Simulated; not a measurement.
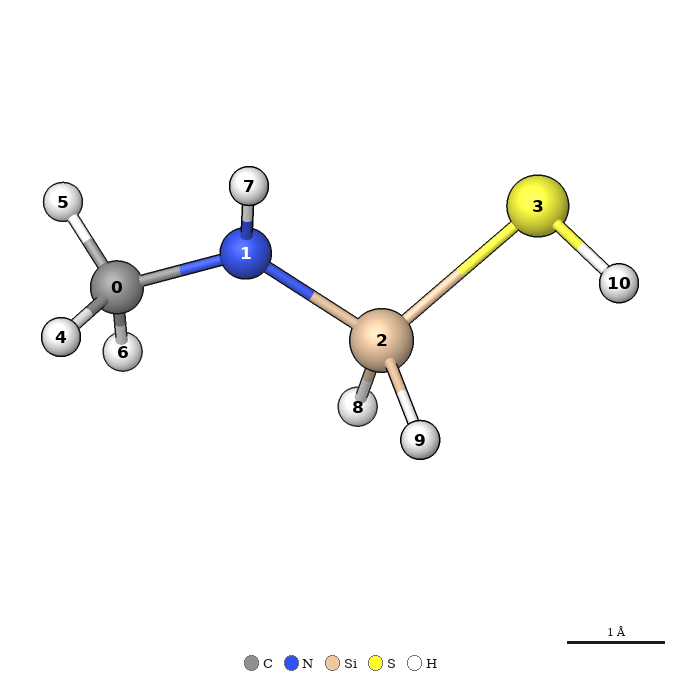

The picture shows the input geometry. Atoms are numbered from 0, in the order of the input.

The calculation was set up as follows.

```yaml
crystal:
  periodic: [false, false, false]
  atoms:
    - {symbol: C, position_ang: [0.262866, 1.755344, -0.229053]}
    - {symbol: N, position_ang: [0.358977, 0.336983, -0.494225]}
    - {symbol: Si, position_ang: [-0.300790, -0.896201, 0.479866]}
    - {symbol: S, position_ang: [-0.736425, -2.537757, -0.821895]}
    - {symbol: H, position_ang: [1.149466, 2.162805, 0.271779]}
    - {symbol: H, position_ang: [0.105001, 2.319230, -1.153171]}
    - {symbol: H, position_ang: [-0.596005, 1.947221, 0.418206]}
    - {symbol: H, position_ang: [1.062327, 0.086599, -1.170884]}
    - {symbol: H, position_ang: [-1.504020, -0.302272, 1.118877]}
    - {symbol: H, position_ang: [0.561423, -1.462819, 1.558044]}
    - {symbol: H, position_ang: [-0.297519, -3.466131, 0.042955]}
basis:
  gaussian: {orbitals: "6-31G*"}
hamiltonian: {xc: {name: BLYP}, dispersion: d3bj}
md: {timestep: 2 fs, n_steps: 50, ensemble: nve, temperature: 500, initial_velocities: maxwell_boltzmann, seed: 461}
```

Command:

```sh
dft run in.yaml --threads 4 --pin off --events-out ev --progress --plain --max-ram 10444MiB
```

Result (its end):

```
mean field -21352.06526609 eV, -784.6739255792 hartree, gradient 2.6e-5 eV, S^2 0.000000; 1 other end points of the search recorded, 0 dependent functions left out
the calculation of the forces begins
reference -21352.06559405 eV, -784.6739376315 hartree; 25, 25 occupied and 57, 57 virtual orbitals, 1079 factors
md step    50: t =   100.00 fs  T =   309.1 K  F+E_penalty+E_count = -21352.58198168 eV  E_kin = 0.359599 eV  conserved = -21352.22238237 eV  (29 SCF iters, 3 dispersion substeps)
Total energy: -21352.58230964 eV, -784.6929265790 hartree
Atom 0 at     0.019503     1.671595    -0.476892 Å, force     0.416539     1.727569     0.813570 eV/Å
Atom 1 at     0.671509     0.427224    -0.058241 Å, force     0.475696     0.812585    -0.307771 eV/Å
Atom 2 at    -0.194257    -0.917975     0.435360 Å, force    -0.580449    -1.522160     0.963473 eV/Å
Atom 3 at    -0.880076    -2.531208    -0.821288 Å, force    -0.755081    -0.021193    -0.685569 eV/Å
Atom 4 at     0.687173     2.553233    -0.127642 Å, force    -0.971845    -0.938764    -0.378118 eV/Å
Atom 5 at    -0.073586     1.780380    -1.572742 Å, force    -0.212001    -0.125257     0.001835 eV/Å
Atom 6 at    -1.007833     1.802602     0.021799 Å, force     1.267525    -0.318145    -0.653924 eV/Å
Atom 7 at     1.654350     0.355425    -0.290572 Å, force     0.365018     0.176600    -0.160596 eV/Å
Atom 8 at    -1.455453    -0.246994     0.754971 Å, force    -0.594937    -0.152093     0.492812 eV/Å
Atom 9 at     0.505014    -1.763483     1.486116 Å, force     0.064695     0.673113    -0.046107 eV/Å
Atom 10 at     0.328590    -3.054202    -1.070593 Å, force     0.524838    -0.312256    -0.039605 eV/Å
Dipole moment:     0.473193     0.402250    -0.029199 e Å
```

The run converged.

Time and hardware: the run behind this (11 atoms in its input) took 29 s of wall time on 4 threads of Intel Xeon Platinum 8488C. The host was shared with other jobs. The program was a development build.
